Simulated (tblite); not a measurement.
**Frequency calculation, with input and output: C$_{4}$H$_{6}$O$_{2}$ (charge +1)**

System: C$_{4}$H$_{6}$O$_{2}$, charge +1, multiplicity 2, SMILES [O+]=C1CCCO1.
Method: GFN2-xTB harmonic vibrations, gas phase (tblite 0.8.0).

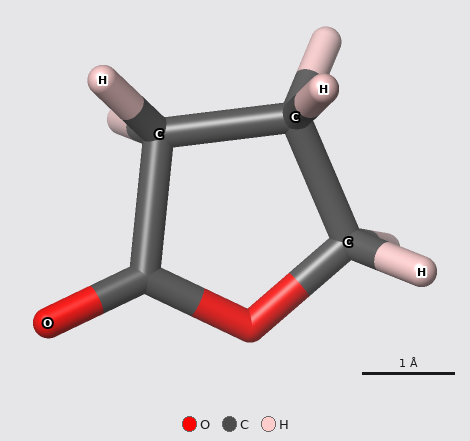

**Figure 1.** The structure as given in the input (stick view, seen on its broad side).

The input:
```
{"job": {"kind": "ir", "xc": "GFN2-xTB", "basis": "xTB"}, "charge": 1, "multiplicity": 2}
O      2.196633     0.874938    -1.117747
C      1.110538     0.579841    -0.747802
C      0.865449    -0.664969     0.189402
C     -0.512587    -0.400061     0.717465
C     -1.122049     0.580795    -0.278211
O     -0.034108     1.129049    -1.008683
H      0.926808    -1.476458    -0.549272
H      1.637106    -0.834355     0.941448
H     -1.065400    -1.343951     0.828263
H     -0.516001     0.033399     1.726314
H     -1.814067     0.109720    -0.996167
H     -1.666369     1.408473     0.190837
```

The first line tells a small driver script what to run in tblite; the rest is the geometry in Å.

Launched with:
```bash
OMP_NUM_THREADS=1 python <driver script> task.json out
```

What the program printed:
```
mode    cm-1     km/mol
  1     111.9     34.75
  2     197.4      2.47
  3     395.9     63.97
  4     512.0      7.96
  5     613.7     24.06
  6     670.2     23.97
  7     692.2    104.75
  8     778.8     71.59
  9     828.5      7.05
 10     920.8    127.02
 11     955.8    106.21
 12     962.2    124.73
 13     978.1     21.16
 14    1010.5     51.26
 15    1085.9      6.63
 16    1100.5      8.03
 17    1119.8      1.14
 18    1174.9     10.94
 19    1253.7     21.25
 20    1263.7     25.76
 21    1349.0    141.77
 22    1355.5    118.79
 23    1396.0    205.57
 24    1784.8    119.28
 25    2851.3     78.23
 26    2876.2     43.95
 27    2893.8     78.06
 28    2927.2    104.65
 29    2944.0    101.05
 30    3009.3     37.60
ZPE 239.334  H(298)-E 256.372  G(298)-E 161.764 kJ/mol  S 317.32 J/(mol K)
```

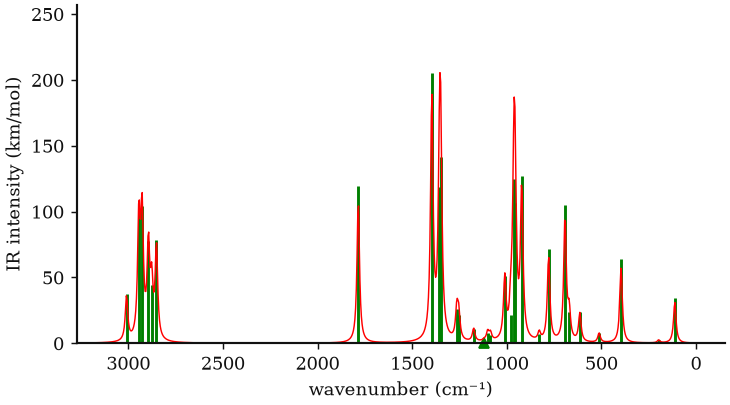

**Figure 2.** Harmonic infrared spectrum, unscaled: sticks (degenerate modes added up, dark ones marked on the axis) with a Lorentzian envelope of 16 cm⁻¹ full width, scaled to the tallest stick. 30 modes from 112 to 3009 cm⁻¹, none imaginary. The strongest line is at 1396 cm⁻¹ (206 km/mol).

Summary:

```tsv
quantity	value
outcome	converged
total energy	−523.2734 eV
zero-point energy	57.2020 kcal/mol
hardware	1 CPU thread, shared host
peak memory	0.49 GiB
```

Timing: the GFN2-xTB harmonic vibrations run behind this (12 atoms in its input) needed 0.43 s on one thread of Arm Neoverse N1. The machine was shared with other jobs.
